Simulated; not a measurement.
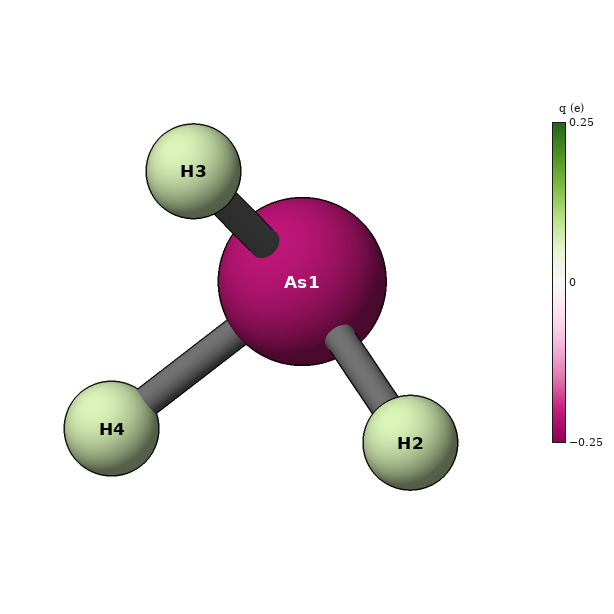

Atoms are coloured by their Mulliken charges. The computed structure is the end point of a PBE0-D4/def2-TZVP optimisation. No frequency run is at hand to confirm it as a minimum. Method: RKS PBE0-D4/def2-TZVP.

Give the Mulliken charges atom by atom.

```tsv
atom	value (e)
As1	−0.21
H2	0.07
H3	0.07
H4	0.07
```

Mulliken values depend strongly on the basis set and can even reverse the polarity of a bond.

Time and hardware: the PBE0-D4/def2-TZVP relaxation behind this (4 atoms in its input) took 1.8 s on 4 threads of Arm Neoverse V1. The host was shared with other jobs. The program was a development build.
